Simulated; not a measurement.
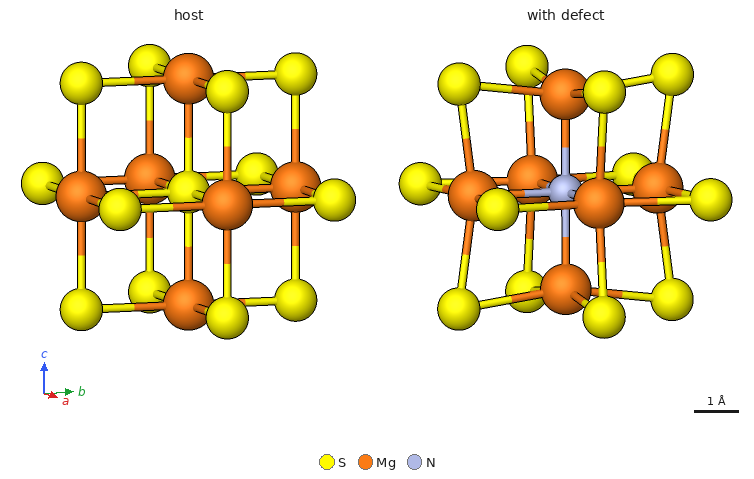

Left: perfect MgS. Right: the same region with one point defect, after relaxing the atoms in a supercell of 64 sites. A ball-and-stick model of the atoms within 3.8 Å of one point, seen slightly off an axis.

All numbers below come from DFT, PBEsol, PAW, plane waves. Settings: plane-wave cutoff 420 eV; k-point mesh 1 × 1 × 1; mesh shifted by (0.25, 0.25, 0.25); collinear spin. Fermi-Dirac smearing of 0.01 eV. The axes drawn are those of the host's conventional cell.

Q: What kind of defect was made?

A: A sulfur atom is replaced by nitrogen.

The charge state of the cell is 0.

Q: What does the relaxation do around it?

A: In the host the S atom has 6 Mg at 2.59 Å; the N atom ends with 6 Mg at 2.23 Å. Of the host's atoms, a magnesium atom moves furthest from its site, by 0.36 Å. The cell's net moment is 0.99 μB.

Timing: the PBEsol relaxation behind this (64 atoms in its input) took 14 s on one NVIDIA GB300 GPU, with 8 threads of Arm Neoverse V2. The machine was shared, so the time is rough. The program was a development build.
